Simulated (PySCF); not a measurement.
# Geometry relaxation, with input and output: C₅H₁₁N₂O (charge +1) (part 1 of 2)

- system: C₅H₁₁N₂O, charge +1
- method: PBE0-D3(BJ)/def2-SVP geometry optimisation, gas phase (PySCF 2.14.0)

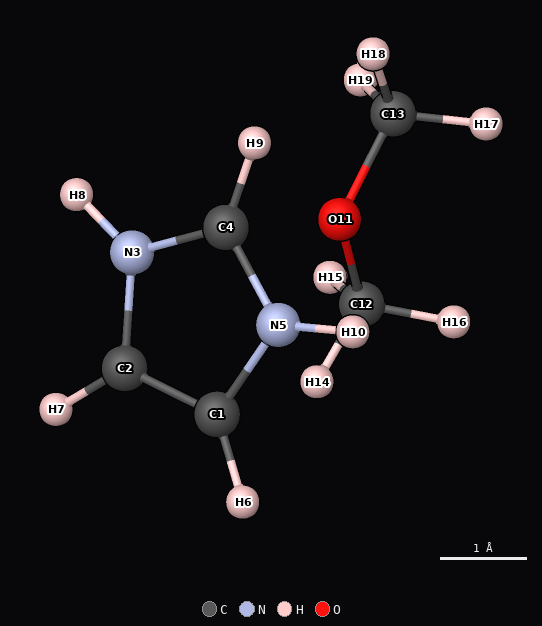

Figure 1. The structure as given in the input (ball-and-stick view, seen at a tilt; atoms are numbered from 1 in the order of the input).

## Results in brief

```json
{"quantity": "outcome", "value": "converged"}
{"quantity": "total energy", "value": "−380.946788 hartree"}
{"quantity": "point group", "value": "Cs"}
{"quantity": "hardware", "value": "1 CPU thread, shared host"}
{"quantity": "wall time", "value": "10 min"}
{"quantity": "peak memory", "value": "0.77 GiB"}
```

## Input
```
{"job": {"xc": "PBE0", "basis": "def2-SVP", "d3": "d3bj", "grid": 1, "kind": "geom"}, "charge": 1, "multiplicity": 1}
C      0.039758    -1.141405     1.096995
C     -1.142987    -0.467509     1.080753
N     -0.924988     0.693742     0.403696
C      0.339117     0.733611     0.006921
N      0.941246    -0.369568     0.428415
H      0.291213    -2.089551     1.527846
H     -2.094703    -0.729512     1.496486
H     -1.626526     1.394455     0.203684
H      0.797437     1.525994    -0.552561
H      1.907230    -0.614947     0.255157
O     -0.430655    -0.516291    -2.237537
C     -0.998533    -1.793433    -2.457727
C     -0.188249     0.166655    -3.453468
H     -1.166506    -2.242281    -1.480631
H     -1.951447    -1.711607    -2.989262
H     -0.323131    -2.427450    -3.040382
H      0.498406    -0.399561    -4.089588
H      0.258625     1.126087    -3.200972
H     -1.120765     0.332311    -4.001270
```

The first line tells a small driver script what to run in PySCF; the rest is the geometry in Å.

Command:
```bash
OMP_NUM_THREADS=1 python <driver script> task.json out
```

## What the program printed
```
step   0  E = -380.92584070  max force = 0.014598
step   1  E = -380.92807683  max force = 0.002241
step   2  E = -380.92843339  max force = 0.001451
step   3  E = -380.92841654  max force = 0.002266
step   4  E = -380.92861307  max force = 0.000888
step   5  E = -380.92866198  max force = 0.000508
step   6  E = -380.92869070  max force = 0.002842
step   7  E = -380.92901537  max force = 0.003682
step   8  E = -380.92992855  max force = 0.002931
step   9  E = -380.93127249  max force = 0.006957
step  10  E = -380.93008800  max force = 0.014417
step  11  E = -380.93349775  max force = 0.008697
step  12  E = -380.93504276  max force = 0.008234
step  13  E = -380.93760556  max force = 0.011091
step  14  E = -380.94268618  max force = 0.006374
step  15  E = -380.94401830  max force = 0.016109
step  16  E = -380.94560623  max force = 0.005606
step  17  E = -380.94494071  max force = 0.010300
step  18  E = -380.94628192  max force = 0.001547
step  19  E = -380.94643640  max force = 0.002486
step  20  E = -380.94652248  max force = 0.003082
step  21  E = -380.94661069  max force = 0.001336
step  22  E = -380.94666293  max force = 0.000603
step  23  E = -380.94670622  max force = 0.000582
step  24  E = -380.94675401  max force = 0.000683
step  25  E = -380.94677813  max force = 0.000564
step  26  E = -380.94678838  max force = 0.000164
optimisation converged
```

## Trajectory as extended XYZ (Å, eV, eV/Å), 25 of the 27 frames kept, from step=0 to step=26
```
19
Properties=species:S:1:pos:R:3:forces:R:3 step=0 energy=-10365.52010
C     0.0398   -1.1414    1.0970   -0.3720  -0.0110   0.0613
C    -1.1430   -0.4675    1.0808    0.1861  -0.3163   0.0630
N    -0.9250    0.6937    0.4037    0.3463   0.0293   0.0824
C     0.3391    0.7336    0.0069    0.0338   0.0892  -0.1054
N     0.9413   -0.3696    0.4284   -0.1427   0.2953   0.0497
H     0.2912   -2.0896    1.5278    0.1526  -0.5260   0.2526
H    -2.0947   -0.7295    1.4965   -0.5480  -0.1384   0.2410
H    -1.6265    1.3945    0.2037   -0.0672   0.1800  -0.1021
H     0.7974    1.5260   -0.5526    0.2334   0.3933  -0.3187
H     1.9072   -0.6149    0.2552    0.1923   0.0343  -0.0935
O    -0.4307   -0.5163   -2.2375   -0.0784  -0.1422  -0.4399
C    -0.9985   -1.7934   -2.4577    0.3281   0.7269   0.1562
C    -0.1883    0.1667   -3.4535   -0.1651  -0.4449   0.7507
H    -1.1665   -2.2423   -1.4806   -0.0918  -0.2304   0.2650
H    -1.9514   -1.7116   -2.9893   -0.3332  -0.0409  -0.1636
H    -0.3231   -2.4274   -3.0404    0.1816  -0.2676  -0.1808
H     0.4984   -0.3996   -4.0896    0.2514  -0.1174  -0.2588
H     0.2586    1.1261   -3.2010    0.1679   0.3759  -0.0292
H    -1.1208    0.3323   -4.0013   -0.2752   0.1109  -0.2298
19
Properties=species:S:1:pos:R:3:forces:R:3 step=1 energy=-10365.58094
C    -0.0052   -1.1974    1.2033    0.0866  -0.0662   0.0323
C    -1.1860   -0.5198    1.1908   -0.1040   0.0368   0.0309
N    -0.9571    0.6454    0.4983   -0.0537   0.0512  -0.0564
C     0.3002    0.6831    0.0756    0.0110   0.0046   0.0211
N     0.8958   -0.4184    0.5161    0.0661  -0.0130  -0.0486
H     0.2646   -2.1532    1.6473   -0.0137   0.0379  -0.0109
H    -2.1547   -0.7665    1.6202    0.0403   0.0100  -0.0086
H    -1.6522    1.3557    0.2841    0.0060  -0.0371   0.0095
H     0.7599    1.4734   -0.5143   -0.0226  -0.0399   0.0104
H     1.8649   -0.6586    0.3240   -0.0353  -0.0145   0.0070
O    -0.3843   -0.4672   -2.3428    0.0115   0.0226   0.0403
C    -0.9536   -1.7298   -2.5545   -0.0469  -0.1141  -0.0070
C    -0.1436    0.2172   -3.5406    0.0405   0.0918  -0.1152
H    -1.1252   -2.2001   -1.5750    0.0106   0.0225  -0.0226
H    -1.9241   -1.6604   -3.0837    0.0414   0.0106   0.0251
H    -0.2884   -2.3873   -3.1478   -0.0217   0.0362   0.0240
H     0.5565   -0.3348   -4.1975   -0.0286   0.0159   0.0359
H     0.3061    1.1935   -3.3009   -0.0199  -0.0416   0.0017
H    -1.0775    0.3955   -4.1085    0.0324  -0.0138   0.0312
19
Properties=species:S:1:pos:R:3:forces:R:3 step=2 energy=-10365.59065
C    -0.0693   -1.2847    1.2717    0.0161  -0.0002   0.0171
C    -1.2512   -0.6064    1.2567   -0.0071   0.0136   0.0191
N    -1.0289    0.5432    0.5325   -0.0377  -0.0233  -0.0304
C     0.2243    0.5705    0.0958    0.0209   0.0404  -0.0081
N     0.8245   -0.5212    0.5545   -0.0030  -0.0420  -0.0272
H     0.2045   -2.2311    1.7333   -0.0111   0.0454  -0.0121
H    -2.2153   -0.8429    1.7023    0.0445   0.0140  -0.0121
H    -1.7263    1.2479    0.3095    0.0005  -0.0120   0.0058
H     0.6772    1.3461   -0.5183   -0.0287  -0.0530   0.0317
H     1.7903   -0.7676    0.3559   -0.0112  -0.0057   0.0048
O    -0.3066   -0.3575   -2.3962    0.0084  -0.0049   0.0377
C    -0.8785   -1.6212   -2.6019   -0.0284  -0.0498  -0.0306
C    -0.0630    0.3275   -3.5950    0.0177   0.0575  -0.0746
H    -1.0445   -2.0902   -1.6206    0.0121   0.0246  -0.0100
H    -1.8519   -1.5510   -3.1245    0.0304   0.0042   0.0179
H    -0.2174   -2.2796   -3.1977   -0.0147   0.0254   0.0176
H     0.6384   -0.2250   -4.2489   -0.0202   0.0080   0.0266
H     0.3853    1.3031   -3.3529   -0.0129  -0.0311   0.0057
H    -0.9964    0.5048   -4.1630    0.0243  -0.0110   0.0211
19
Properties=species:S:1:pos:R:3:forces:R:3 step=3 energy=-10365.59019
C    -0.2043   -1.4449    1.4185    0.0181   0.0495  -0.0378
C    -1.3851   -0.7659    1.4028    0.0308   0.0431  -0.0425
N    -1.1883    0.3359    0.5969   -0.0088  -0.0959  -0.0073
C     0.0517    0.3370    0.1208    0.0442   0.0969   0.1165
N     0.6646   -0.7299    0.6210   -0.0760  -0.0570  -0.0067
H     0.0841   -2.3620    1.9256   -0.0005   0.0071   0.0021
H    -2.3331   -0.9723    1.8928    0.0070   0.0019   0.0028
H    -1.8901    1.0310    0.3594   -0.0089   0.0150   0.0156
H     0.4852    1.0730   -0.5482   -0.0119  -0.0250  -0.0050
H     1.6233   -0.9887    0.4061    0.0168   0.0027   0.0120
O    -0.1387   -0.1561   -2.4979   -0.0136  -0.0427  -0.0226
C    -0.7245   -1.4136   -2.7048    0.0252   0.0419  -0.0122
C     0.1128    0.5396   -3.6930   -0.0132  -0.0212   0.0120
H    -0.8807   -1.8835   -1.7220   -0.0033  -0.0089  -0.0066
H    -1.7029   -1.3329   -3.2130   -0.0107   0.0017  -0.0092
H    -0.0757   -2.0740   -3.3089    0.0028  -0.0081  -0.0051
H     0.8154   -0.0125   -4.3430    0.0043  -0.0033  -0.0070
H     0.5614    1.5098   -3.4377    0.0035  -0.0002   0.0097
H    -0.8183    0.7205   -4.2603   -0.0056   0.0026  -0.0087
19
Properties=species:S:1:pos:R:3:forces:R:3 step=4 energy=-10365.59554
C    -0.1875   -1.3833    1.3842   -0.0264   0.0190  -0.0099
C    -1.3708   -0.7080    1.3647    0.0298  -0.0089  -0.0100
N    -1.1667    0.4091    0.5856    0.0060  -0.0040   0.0247
C     0.0820    0.4276    0.1337   -0.0162  -0.0271  -0.0457
N     0.6895   -0.6505    0.6158   -0.0117   0.0015   0.0169
H     0.0962   -2.3086    1.8783    0.0039  -0.0012   0.0044
H    -2.3236   -0.9269    1.8392   -0.0046  -0.0003   0.0017
H    -1.8680    1.1076    0.3562   -0.0012   0.0083   0.0030
H     0.5195    1.1725   -0.5226    0.0062   0.0121   0.0022
H     1.6525   -0.9022    0.4114    0.0063   0.0040  -0.0014
O    -0.1632   -0.2462   -2.4742    0.0098   0.0139  -0.0003
C    -0.7499   -1.4982   -2.7066    0.0119   0.0145   0.0243
C     0.0933    0.4668   -3.6574   -0.0173  -0.0412   0.0185
H    -0.9147   -1.9831   -1.7328   -0.0041  -0.0086  -0.0054
H    -1.7243   -1.4070   -3.2211   -0.0077   0.0037  -0.0092
H    -0.0979   -2.1506   -3.3160    0.0046  -0.0048  -0.0100
H     0.7964   -0.0771   -4.3141    0.0065   0.0021  -0.0072
H     0.5434    1.4323   -3.3875    0.0073   0.0093   0.0102
H    -0.8354    0.6577   -4.2258   -0.0031   0.0076  -0.0068
19
Properties=species:S:1:pos:R:3:forces:R:3 step=5 energy=-10365.59687
C    -0.2080   -1.3490    1.3619   -0.0165   0.0046   0.0133
C    -1.3886   -0.6693    1.3546    0.0065  -0.0138   0.0035
N    -1.1849    0.4527    0.5830    0.0032   0.0026  -0.0005
C     0.0602    0.4676    0.1209   -0.0063  -0.0047  -0.0261
N     0.6672   -0.6144    0.5944    0.0004   0.0038  -0.0001
H     0.0758   -2.2775    1.8504    0.0004  -0.0010  -0.0021
H    -2.3397   -0.8883    1.8326    0.0003   0.0019   0.0039
H    -1.8841    1.1576    0.3666    0.0005   0.0026   0.0008
H     0.4984    1.2178   -0.5295    0.0000   0.0039   0.0067
H     1.6277   -0.8687    0.3814   -0.0016   0.0013  -0.0092
O    -0.1394   -0.2969   -2.4558    0.0099   0.0007   0.0029
C    -0.7326   -1.5434   -2.7019    0.0008  -0.0049   0.0033
C     0.1206    0.4249   -3.6319   -0.0054  -0.0065  -0.0005
H    -0.9024   -2.0389   -1.7346   -0.0002  -0.0012   0.0019
H    -1.7053   -1.4411   -3.2183    0.0014   0.0031  -0.0008
H    -0.0827   -2.1922   -3.3177   -0.0006   0.0019  -0.0025
H     0.8222   -0.1152   -4.2937    0.0020   0.0008   0.0006
H     0.5752    1.3862   -3.3531    0.0043   0.0017   0.0046
H    -0.8064    0.6260   -4.2001    0.0009   0.0032   0.0004
19
Properties=species:S:1:pos:R:3:forces:R:3 step=6 energy=-10365.59765
C    -0.3847   -1.1995    1.2722    0.1118  -0.0443   0.0705
C    -1.5441   -0.4916    1.3497   -0.1166   0.0377   0.0452
N    -1.3503    0.6511    0.6075   -0.0497  -0.0133  -0.0998
C    -0.1348    0.6422    0.0700    0.0813   0.0566   0.1461
N     0.4695   -0.4632    0.4870    0.0165  -0.0052   0.0128
H    -0.0964   -2.1438    1.7276   -0.0172  -0.0049  -0.0370
H    -2.4769   -0.7038    1.8661    0.0211   0.0104   0.0140
H    -2.0333    1.3920    0.4746   -0.0008  -0.0165  -0.0224
H     0.2999    1.4133   -0.5601   -0.0363  -0.0304  -0.0311
H     1.4068   -0.7374    0.2055   -0.0420  -0.0223  -0.0735
O     0.0697   -0.5411   -2.3902   -0.0373  -0.0103   0.0275
C    -0.5734   -1.7436   -2.7184   -0.0213  -0.0589  -0.1063
C     0.3483    0.2416   -3.5179    0.0817   0.1299  -0.0836
H    -0.7695   -2.3013   -1.7919    0.0135   0.0224   0.0356
H    -1.5378   -1.5656   -3.2333    0.0384  -0.0033   0.0361
H     0.0546   -2.3723   -3.3786   -0.0260   0.0191   0.0319
H     1.0373   -0.2716   -4.2148   -0.0204  -0.0027   0.0229
H     0.8328    1.1715   -3.1806   -0.0105  -0.0383  -0.0215
H    -0.5699    0.5084   -4.0758    0.0138  -0.0255   0.0328
19
Properties=species:S:1:pos:R:3:forces:R:3 step=8 energy=-10365.63133
C    -0.5590   -1.2918    1.3702   -0.0108  -0.0753   0.0920
C    -1.6963   -0.5540    1.5080   -0.0631  -0.0340   0.0407
N    -1.5390    0.5514    0.7050    0.0463   0.0750  -0.0176
C    -0.3602    0.5023    0.0899   -0.0739   0.0815   0.0058
N     0.2446   -0.6079    0.4931    0.0686   0.0376  -0.1311
H    -0.2608   -2.2309    1.8294   -0.0157  -0.0044  -0.0152
H    -2.5922   -0.7281    2.0985    0.0178   0.0100   0.0187
H    -2.2113    1.3067    0.5955    0.0029  -0.0369   0.0030
H     0.0285    1.2249   -0.6220   -0.0096  -0.0458   0.0094
H     1.1356   -0.9230    0.1167   -0.0140   0.0080  -0.0238
O     0.2412   -0.4321   -2.4521    0.0412  -0.0804   0.0417
C    -0.4284   -1.6071   -2.8230   -0.0573  -0.0688  -0.0618
C     0.6120    0.3440   -3.5608    0.0283   0.1507  -0.0267
H    -0.6626   -2.1800   -1.9131    0.0079   0.0320   0.0088
H    -1.3753   -1.3887   -3.3534    0.0267  -0.0071   0.0149
H     0.1939   -2.2413   -3.4820   -0.0059   0.0168   0.0280
H     1.3033   -0.1972   -4.2323   -0.0086  -0.0255   0.0306
H     1.1245    1.2443   -3.1898   -0.0034  -0.0198  -0.0267
H    -0.2698    0.6575   -4.1516    0.0226  -0.0136   0.0092
19
Properties=species:S:1:pos:R:3:forces:R:3 step=9 energy=-10365.66790
C    -0.6726   -1.3247    1.4153   -0.1837  -0.0392   0.0358
C    -1.7710   -0.5523    1.6669    0.0797  -0.0933  -0.0622
N    -1.6882    0.5214    0.8123    0.1430   0.1802   0.1255
C    -0.5806    0.4367    0.0787   -0.3577  -0.0937  -0.1324
N     0.0312   -0.6887    0.4253    0.0675   0.0787  -0.1674
H    -0.3589   -2.2717    1.8450    0.0256  -0.0108   0.0329
H    -2.5957   -0.6882    2.3604   -0.0005   0.0023   0.0467
H    -2.3551    1.2867    0.7487    0.0055  -0.0221   0.0547
H    -0.2817    1.1048   -0.7226    0.0767  -0.0119  -0.0462
H     0.8293   -1.0491   -0.0944    0.1218   0.0715   0.0363
O     0.3974   -0.3790   -2.4897    0.0561  -0.0741   0.0552
C    -0.3199   -1.5295   -2.8535   -0.0167   0.0083   0.0668
C     0.8318    0.3623   -3.6071   -0.0595  -0.0071   0.1239
H    -0.5840   -2.0740   -1.9327   -0.0172   0.0021  -0.0708
H    -1.2516   -1.2784   -3.3907   -0.0389   0.0024  -0.0375
H     0.2783   -2.2005   -3.4939    0.0347  -0.0206  -0.0150
H     1.5014   -0.2292   -4.2544    0.0234  -0.0403   0.0007
H     1.3817    1.2365   -3.2368    0.0302   0.0410  -0.0069
H    -0.0274    0.7044   -4.2112    0.0101   0.0267  -0.0403
19
Properties=species:S:1:pos:R:3:forces:R:3 step=10 energy=-10365.63567
C    -0.7380   -1.3681    1.4445   -0.5084   0.1043  -0.0598
C    -1.7565   -0.5613    1.8881    0.2879  -0.2148  -0.2907
N    -1.8584    0.4603    0.9741    0.3106   0.3260   0.2559
C    -0.9143    0.3382    0.0427   -0.7413  -0.4834  -0.3008
N    -0.2662   -0.7928    0.2922    0.0441   0.1359  -0.1066
H    -0.3836   -2.3224    1.8187    0.1396  -0.0132   0.0920
H    -2.4115   -0.6455    2.7487   -0.0255  -0.0105   0.0831
H    -2.5323    1.2208    1.0000    0.0196   0.0339   0.1088
H    -0.8191    0.9099   -0.8753    0.2089   0.1650  -0.0377
H     0.3444   -1.1918   -0.4217    0.4394   0.1369   0.1800
O     0.5093   -0.3174   -2.5142    0.1042  -0.0621  -0.0177
C    -0.2843   -1.3870   -2.9697    0.0957   0.1373   0.3756
C     1.1619    0.3721   -3.5723   -0.5199  -0.3068   0.2749
H    -0.6463   -1.9191   -2.0728   -0.0848  -0.0838  -0.2268
H    -1.1557   -1.0401   -3.5427   -0.1439   0.0517  -0.1624
H     0.2887   -2.0956   -3.5833    0.1029  -0.1066  -0.1138
H     1.8072   -0.3060   -4.1494    0.1031  -0.0747  -0.0322
H     1.7648    1.1721   -3.1406    0.1138   0.1439   0.1191
H     0.4038    0.8002   -4.2474    0.0538   0.1211  -0.1409
19
Properties=species:S:1:pos:R:3:forces:R:3 step=11 energy=-10365.72846
C    -0.6548   -1.3330    1.4299   -0.3860   0.1314  -0.0660
C    -1.7303   -0.5682    1.8032    0.2781  -0.1660  -0.2044
N    -1.7907    0.4732    0.9058    0.2747   0.1198   0.2756
C    -0.7790    0.3888    0.0454   -0.4472  -0.2208  -0.3302
N    -0.1039   -0.7165    0.3330   -0.1002   0.0569   0.0223
H    -0.2922   -2.2779    1.8212    0.1086   0.0018   0.0914
H    -2.4412   -0.6848    2.6148   -0.0449  -0.0293   0.0413
H    -2.4876    1.2126    0.8978    0.0105   0.0431   0.0709
H    -0.6077    1.0077   -0.8308    0.0777   0.0496  -0.0098
H     0.6090   -1.0717   -0.3036    0.2071   0.0913  -0.0103
O     0.3718   -0.3857   -2.4844    0.2683   0.0559  -0.0467
C    -0.3816   -1.4514   -3.0112   -0.0181   0.0384   0.4388
C     1.0433    0.3594   -3.4880   -0.4116  -0.3157   0.1176
H    -0.7632   -2.0268   -2.1512   -0.0523  -0.0367  -0.1478
H    -1.2404   -1.0989   -3.6019   -0.0842   0.0713  -0.1409
H     0.2290   -2.1225   -3.6322    0.1073  -0.0620  -0.0994
H     1.7251   -0.2828   -4.0668    0.0883  -0.0320  -0.0290
H     1.6163    1.1572   -3.0096    0.0809   0.1020   0.1319
H     0.3056    0.8006   -4.1782    0.0431   0.1009  -0.1053
19
Properties=species:S:1:pos:R:3:forces:R:3 step=12 energy=-10365.77050
C    -0.7409   -1.3989    1.4556   -0.1469  -0.0904   0.1652
C    -1.8188   -0.6511    1.8440    0.0810  -0.1185  -0.0559
N    -1.9156    0.3829    0.9432    0.3265   0.0990   0.0949
C    -0.9249    0.2971    0.0546   -0.4234   0.0870  -0.1740
N    -0.2167   -0.7843    0.3499   -0.0591   0.1050  -0.3239
H    -0.3274   -2.3145    1.8706    0.0103   0.0208   0.0277
H    -2.5148   -0.7788    2.6693    0.0158  -0.0045   0.0045
H    -2.6036    1.1325    0.9656    0.0139  -0.0551   0.0128
H    -0.7662    0.9367   -0.8117    0.0791  -0.0475  -0.0098
H     0.5125   -1.1156   -0.2850    0.1147   0.0635   0.0337
O     0.4134   -0.3602   -2.5076    0.0628  -0.1869   0.1558
C    -0.3441   -1.3253   -3.1962   -0.0652  -0.0300   0.0292
C     1.2273    0.3991   -3.3715   -0.0605   0.1657   0.0907
H    -0.8292   -1.9806   -2.4561   -0.0050   0.0446  -0.0144
H    -1.1289   -0.8592   -3.8196    0.0235   0.0042  -0.0299
H     0.2904   -1.9534   -3.8467    0.0117   0.0093   0.0155
H     1.9466   -0.2312   -3.9222   -0.0037  -0.0638   0.0291
H     1.7857    1.1237   -2.7617   -0.0112  -0.0251  -0.0271
H     0.6118    0.9489   -4.1061    0.0356   0.0228  -0.0239
19
Properties=species:S:1:pos:R:3:forces:R:3 step=13 energy=-10365.84023
C    -0.4950   -1.3045    1.2355    0.0635   0.0306   0.1427
C    -1.5523   -0.6457    1.7983   -0.0241  -0.0639   0.0557
N    -1.8486    0.3988    0.9559    0.0332   0.1188  -0.0103
C    -1.0096    0.3881   -0.0799   -0.1023   0.1298  -0.0718
N    -0.1808   -0.6314    0.0837   -0.2564  -0.0318   0.5703
H     0.0483   -2.1840    1.5755   -0.0155   0.0424  -0.0312
H    -2.1135   -0.8380    2.7111    0.0523   0.0020  -0.0445
H    -2.5799    1.0924    1.0988    0.0348  -0.0858   0.0003
H    -0.9983    1.0556   -0.9415   -0.0709  -0.0198   0.1640
H     0.4946   -0.8493   -0.6603   -0.0699  -0.1309  -0.2708
O     0.2637   -0.4971   -2.3748   -0.0762  -0.2277  -0.5205
C    -0.5253   -1.3584   -3.1723    0.1392   0.0404  -0.3897
C     1.1667    0.2657   -3.1335    0.5210   0.2442   0.1886
H    -1.1456   -1.9979   -2.5330    0.0113   0.0450   0.1787
H    -1.1840   -0.7748   -3.8447    0.0481  -0.0555   0.0942
H     0.1171   -2.0049   -3.8019   -0.0882   0.0377   0.1088
H     1.8919   -0.3762   -3.6661   -0.0542   0.0135   0.0054
H     1.7206    0.9000   -2.4192   -0.0231  -0.0344  -0.2038
H     0.6636    0.9150   -3.8707   -0.1226  -0.0544   0.0339
```

Hardware: one thread of Intel Xeon Platinum 8175M. The machine was shared with other jobs.
